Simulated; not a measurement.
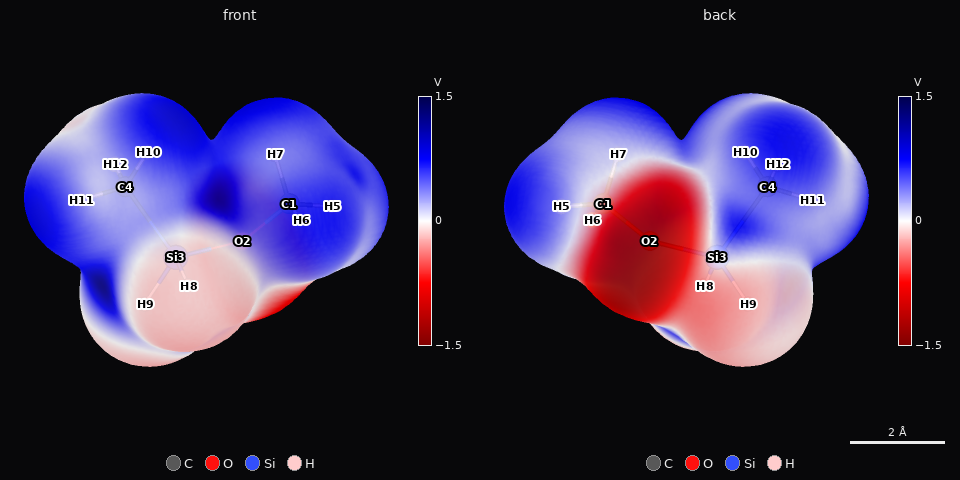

C$_{2}$H$_{8}$OSi. The electrostatic potential painted on the density surface at 0.002 e/bohr³, seen from the front and from behind; the colour scale runs from red (negative) to blue (positive).

Geometry: PBE0-D4/def2-TZVP.

The calculation used RKS PBE0-D4/def2-TZVPP.

```xyz
12

C     0.0909    1.5995   -1.0107
O     0.7153    0.3403   -1.0463
Si    0.8131   -0.6473    0.2669
C    -0.8542   -1.2770    0.8134
H     0.3065    2.1180   -1.9468
H     0.4644    2.2144   -0.1822
H    -0.9972    1.5081   -0.9115
H     1.4431    0.0964    1.3985
H     1.6917   -1.7679   -0.1488
H    -1.5088   -0.4600    1.1272
H    -0.7373   -1.9538    1.6647
H    -1.3505   -1.8257    0.0095
```

**Describe the electrostatic potential map.**

The most negative region (about −1.3 V) lies over O2, the most positive (about +1.1 V) over Si3. O2 is a likely acceptor of a hydrogen bond.

Cost: a run of the PBE0-D4/def2-TZVPP single point behind this (12 atoms in its input) took 2.2 s of wall time on 4 threads of Arm Neoverse V2. Command: `dft run in.yaml --threads 4 --pin off --events-out ev --progress --plain --max-ram 10444MiB`. The host was shared, and the program was a development build.
